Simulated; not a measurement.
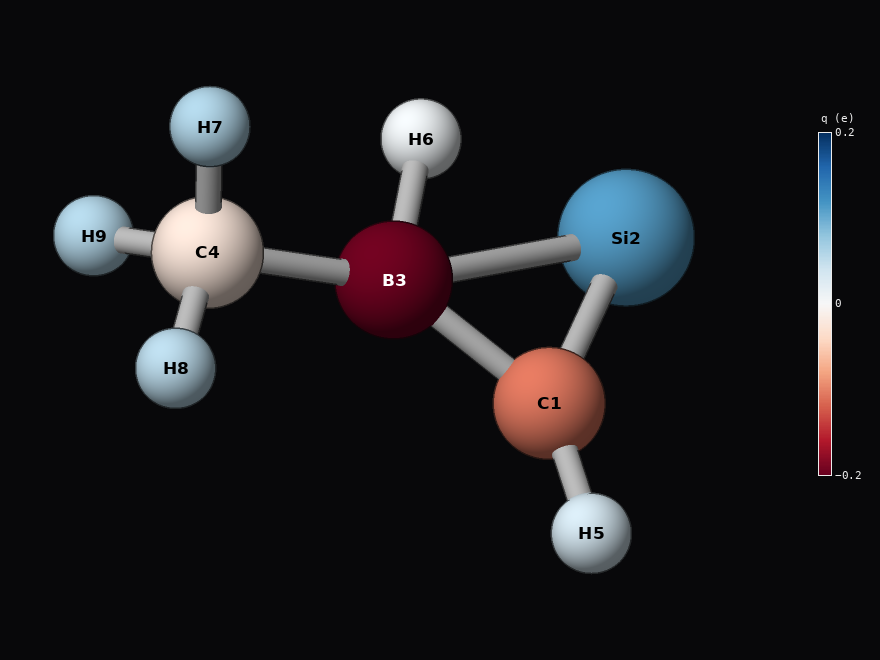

Atoms are coloured by their Mulliken charges. Computed geometry: PBE-D4/def2-SVP optimisation. No frequency run is at hand to confirm it as a minimum. Level of theory: RKS PBE-D4/def2-SVP.

Give the Mulliken charges atom by atom.

```tsv
atom	value (e)
C1	−0.11
Si2	0.11
B3	−0.19
C4	−0.02
H5	0.03
H6	0.01
H7	0.06
H8	0.05
H9	0.06
```

Mulliken values depend strongly on the basis set and can even reverse the polarity of a bond.

Cost: the run behind this (9 atoms in its input) took 2.1 min of wall time on 2 threads of Arm Neoverse N1. The host was shared, so the time is rough. The program was a development build.
